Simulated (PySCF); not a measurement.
**Geometry relaxation of CH₆OSSi**

System: CH₆OSSi.
Method: PBE0-D3(BJ)/def2-SVP geometry optimisation from the GFN2-xTB point and Hessian, gas phase (PySCF 2.14.0).

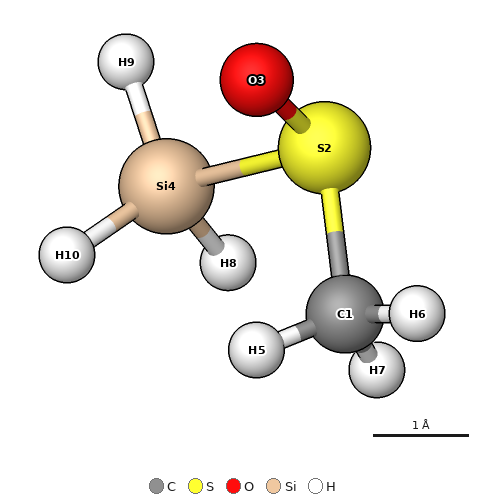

**Figure 1.** The structure as given in the input (ball-and-stick view, seen at a tilt; atoms are numbered from 1 in the order of the input).

**The input**
```
{"job": {"xc": "PBE0", "basis": "def2-SVP", "kind": "refine"}, "charge": 0, "multiplicity": 1}
C      1.467976    -0.386486     0.094505
S      0.379906     0.859042    -0.738468
O      0.418607     2.084419     0.096036
Si    -1.572750    -0.053387    -0.119176
H      1.246159    -0.423501     1.155200
H      2.495183    -0.067573    -0.052827
H      1.301219    -1.347595    -0.378602
H     -1.587059    -1.322374    -0.839815
H     -2.587974     0.885138    -0.566766
H     -1.552384    -0.223027     1.327386
```

The first line tells a small driver script what to run in PySCF; the rest is the geometry in Å.

Hardware: 1 CPU thread, shared host.

Run as:
```bash
OMP_NUM_THREADS=1 python <driver script> task.json out
```

**Output**
```
step      E/eV     max force
  0    -21874.25104   1.9030
  1    -21874.35725   0.7746
  2    -21874.37469   0.3008
  3    -21874.37593   0.1670
  4    -21874.37901   0.0492
  5    -21874.37913   0.0220
  6    -21874.37916   0.0159
  7    -21874.37921   0.0083
```

**Trajectory as extended XYZ (Å, eV, eV/Å), 8 frames, from step=0 to step=7**
```
10
Properties=species:S:1:pos:R:3:forces:R:3 step=0 energy=-21874.25104
C     1.4680   -0.3865    0.0945   -0.5620   0.3170  -0.4850
S     0.3799    0.8590   -0.7385    0.0070  -1.4170  -0.2930
O     0.4186    2.0844    0.0960    0.1850   1.7020   0.8310
Si   -1.5727   -0.0534   -0.1192    0.9400   0.0460  -0.4320
H     1.2462   -0.4235    1.1552   -0.1780   0.0510   0.4980
H     2.4952   -0.0676   -0.0528    0.4030   0.2170  -0.1190
H     1.3012   -1.3476   -0.3786    0.0320  -0.5680  -0.2050
H    -1.5871   -1.3224   -0.8398   -0.3380  -0.6770  -0.2360
H    -2.5880    0.8851   -0.5668   -0.4780   0.3820  -0.1890
H    -1.5524   -0.2230    1.3274   -0.0090  -0.0530   0.6290
10
Properties=species:S:1:pos:R:3:forces:R:3 step=1 energy=-21874.35725
C     1.4617   -0.3860    0.0830   -0.2120   0.1350  -0.1840
S     0.3915    0.8691   -0.7300    0.0650  -0.6420  -0.1610
O     0.4488    2.1114    0.1101    0.0460   0.6800   0.3680
Si   -1.5516   -0.0592   -0.1295    0.3850  -0.0200  -0.2000
H     1.2028   -0.4692    1.1426   -0.0610   0.0210   0.1740
H     2.4920   -0.0281   -0.0144    0.1070   0.0940  -0.0410
H     1.3476   -1.3447   -0.4322    0.0250  -0.2010  -0.0840
H    -1.6602   -1.3755   -0.7971   -0.1220  -0.2630  -0.0910
H    -2.5857    0.8761   -0.5932   -0.2350   0.2050  -0.0900
H    -1.5380   -0.1894    1.3380    0.0020  -0.0080   0.3080
10
Properties=species:S:1:pos:R:3:forces:R:3 step=2 energy=-21874.37469
C     1.4685   -0.3915    0.0730    0.0530  -0.1000  -0.0360
S     0.3960    0.8531   -0.7331    0.0240  -0.2390  -0.0850
O     0.4347    2.0981    0.1217    0.0160   0.2620   0.1470
Si   -1.5506   -0.0596   -0.1334    0.1370  -0.1040  -0.0690
H     1.1652   -0.5326    1.1242    0.0630   0.0240  -0.1190
H     2.4910    0.0266    0.0358   -0.1950  -0.0700   0.0020
H     1.4259   -1.3404   -0.4942    0.0290   0.1590   0.1210
H    -1.7203   -1.4110   -0.7517   -0.0380   0.0120   0.0190
H    -2.5761    0.8924   -0.6156   -0.0890   0.0680  -0.0420
H    -1.5255   -0.1306    1.3508    0.0010  -0.0120   0.0620
10
Properties=species:S:1:pos:R:3:forces:R:3 step=3 energy=-21874.37593
C     1.4716   -0.3830    0.0837   -0.0050   0.0720  -0.0310
S     0.4035    0.8496   -0.7298   -0.0520   0.1340   0.0430
O     0.4200    2.0995    0.1362    0.0140  -0.1400  -0.0900
Si   -1.5432   -0.0736   -0.1563   -0.1070  -0.0390   0.0150
H     1.2180   -0.4508    1.1469   -0.0670  -0.0020   0.1340
H     2.4922    0.0003   -0.0193    0.1420   0.0410  -0.0040
H     1.3870   -1.3559   -0.4143   -0.0180  -0.1160  -0.0810
H    -1.7666   -1.4089   -0.8077    0.0410   0.1170   0.0530
H    -2.5695    0.9149   -0.5930    0.0570  -0.0520   0.0040
H    -1.5040   -0.1876    1.3309   -0.0060  -0.0160  -0.0410
10
Properties=species:S:1:pos:R:3:forces:R:3 step=4 energy=-21874.37901
C     1.4690   -0.3851    0.0797   -0.0180   0.0210  -0.0030
S     0.3985    0.8519   -0.7300    0.0020   0.0210  -0.0010
O     0.4418    2.1057    0.1228   -0.0080  -0.0180  -0.0080
Si   -1.5474   -0.0684   -0.1428   -0.0030   0.0190  -0.0080
H     1.2004   -0.4712    1.1408   -0.0120  -0.0030   0.0430
H     2.4912    0.0063   -0.0055    0.0410   0.0210  -0.0040
H     1.3943   -1.3522   -0.4367   -0.0060  -0.0400  -0.0280
H    -1.7388   -1.3993   -0.7925   -0.0040  -0.0260  -0.0090
H    -2.5761    0.9026   -0.6002    0.0060  -0.0010   0.0070
H    -1.5240   -0.1855    1.3417    0.0020   0.0060   0.0120
10
Properties=species:S:1:pos:R:3:forces:R:3 step=5 energy=-21874.37913
C     1.4709   -0.3856    0.0809    0.0060  -0.0060  -0.0060
S     0.3985    0.8473   -0.7347    0.0050  -0.0170  -0.0070
O     0.4328    2.1013    0.1172    0.0010   0.0190   0.0110
Si   -1.5481   -0.0690   -0.1441    0.0110  -0.0110  -0.0100
H     1.1935   -0.4790    1.1406    0.0030   0.0000  -0.0060
H     2.4927    0.0144    0.0057   -0.0200  -0.0040  -0.0010
H     1.4063   -1.3515   -0.4430    0.0030   0.0130   0.0090
H    -1.7506   -1.4016   -0.7914   -0.0030   0.0060   0.0060
H    -2.5712    0.9099   -0.5945   -0.0060   0.0010  -0.0050
H    -1.5158   -0.1816    1.3407    0.0000  -0.0020   0.0080
10
Properties=species:S:1:pos:R:3:forces:R:3 step=6 energy=-21874.37916
C     1.4707   -0.3871    0.0766    0.0000   0.0000   0.0040
S     0.3987    0.8526   -0.7288   -0.0020  -0.0150   0.0050
O     0.4335    2.1004    0.1328    0.0010   0.0070  -0.0030
Si   -1.5476   -0.0674   -0.1431    0.0040  -0.0030   0.0050
H     1.1952   -0.4875    1.1364    0.0050   0.0030  -0.0120
H     2.4920    0.0131    0.0017   -0.0040  -0.0030   0.0050
H     1.4046   -1.3495   -0.4532    0.0020   0.0090   0.0030
H    -1.7425   -1.4074   -0.7768    0.0000   0.0020   0.0010
H    -2.5723    0.9015   -0.6119   -0.0060   0.0010   0.0030
H    -1.5235   -0.1640    1.3438    0.0000   0.0000  -0.0100
10
Properties=species:S:1:pos:R:3:forces:R:3 step=7 energy=-21874.37921
C     1.4705   -0.3860    0.0796    0.0010  -0.0010   0.0020
S     0.3991    0.8490   -0.7326    0.0000   0.0070  -0.0010
O     0.4350    2.1021    0.1215   -0.0020  -0.0070  -0.0040
Si   -1.5474   -0.0684   -0.1438   -0.0050  -0.0010   0.0010
H     1.1940   -0.4817    1.1392    0.0010   0.0000  -0.0010
H     2.4916    0.0141    0.0046    0.0000   0.0010   0.0000
H     1.4058   -1.3505   -0.4459    0.0010   0.0010   0.0010
H    -1.7488   -1.4028   -0.7869    0.0020  -0.0010   0.0010
H    -2.5728    0.9063   -0.6001    0.0020  -0.0010   0.0010
H    -1.5182   -0.1773    1.3418    0.0000   0.0010  -0.0010
```

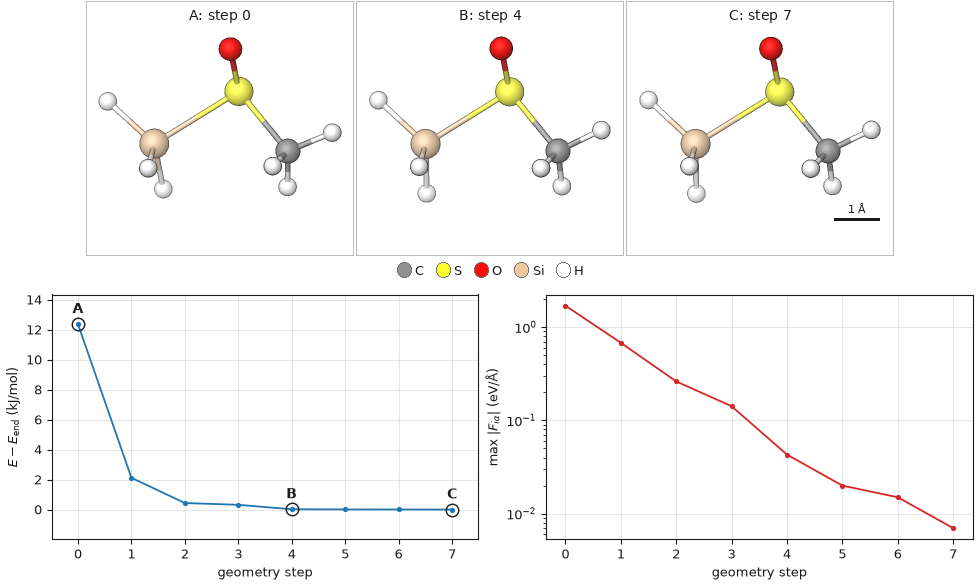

**Figure 2.** Frames of the relaxation (ball-and-stick view, seen at a tilt) above the curves, on which the letters mark them (steps are counted from 0).

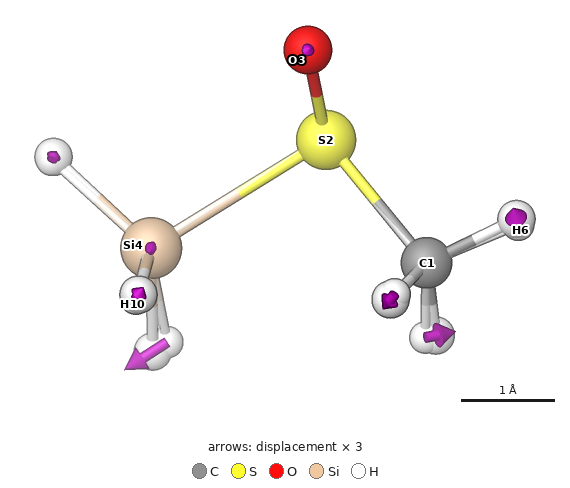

**Figure 3.** Start (faint) and end (solid) with the displacements as pink arrows, magnified 3 times (ball-and-stick view, seen at a tilt). The two geometries are laid on each other by the best rigid fit. The energy falls by 12.4 kJ/mol in 7 geometry steps. Largest force component: 1.7 eV/Å at the start, 0.007 eV/Å at the end. The atom that moves furthest after the best rigid fit is H8 (0.19 Å). Largest moves by element: H 0.19 Å, Si 0.04 Å, O 0.04 Å, S 0.02 Å, C 0.01 Å. Distances before and after: S2–O3 1.483 → 1.517 Å, Si4–H9 1.453 → 1.487 Å, Si4–H10 1.457 → 1.490 Å, C1–S2 1.852 → 1.826 Å. Among the angles that change: S2–Si4–H8 103.1° → 111.8°, H8–Si4–H9 113.7° → 111.1°, S2–C1–H7 108.0° → 110.2°. (Atoms are counted from 1 in the order of the input.)

**Results in brief**

- outcome: converged
- total energy: −803.868616 hartree
- wall time: 33 s
- peak memory: 0.47 GiB

Hardware used: one thread of Intel Xeon Platinum 8488C. The machine was shared with other jobs.
